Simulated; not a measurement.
# Work function of Ca(111) under F

RPBE in the unnamed code; the work function is that of the covered face.

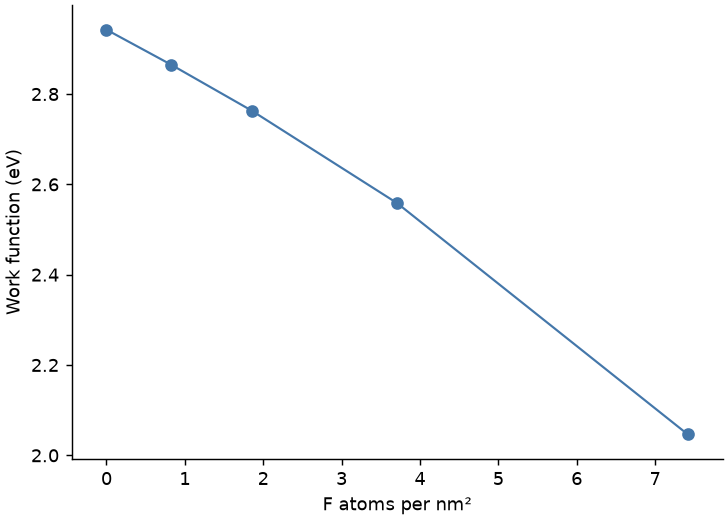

The clean face has 2.94 eV. With F the work function falls to 2.05 eV at 7.4 per nm², the densest layer that was run. F was placed at bridge sites in every run. Whether layers this dense form on the real surface, or with other sites, isn't tested.

```
F per nm²  work function (eV)
     0.00                2.94
     0.82                2.87
     1.85                2.76
     3.71                2.56
     7.42                2.05
```

Values given without a source come from calculations.

Wall times in the study that this comes from, which may hold more runs than are used here (unnamed code, RPBE, cutoff 420 eV), all on 4 threads of Intel Xeon Platinum 8259CL at 2.50GHz (Skylake/Cascade Lake), shared host:

| run | formula | atoms | k-mesh | wall time |
| --- | --- | --- | --- | --- |
| relaxation of atoms | Ca | 4 | 9×9×1 | 13 s |
| relaxation of atoms | Ca36F | 37 | 3×3×1 | 47 min |
| relaxation of atoms and DOS | Ca16F | 17 | 5×5×1 | 9.7 min |
| relaxation of atoms and DOS | Ca8F | 18 | 5×5×1 | 11 min |
| relaxation of atoms | Ca4F | 5 | 9×9×1 | 1.8 min |
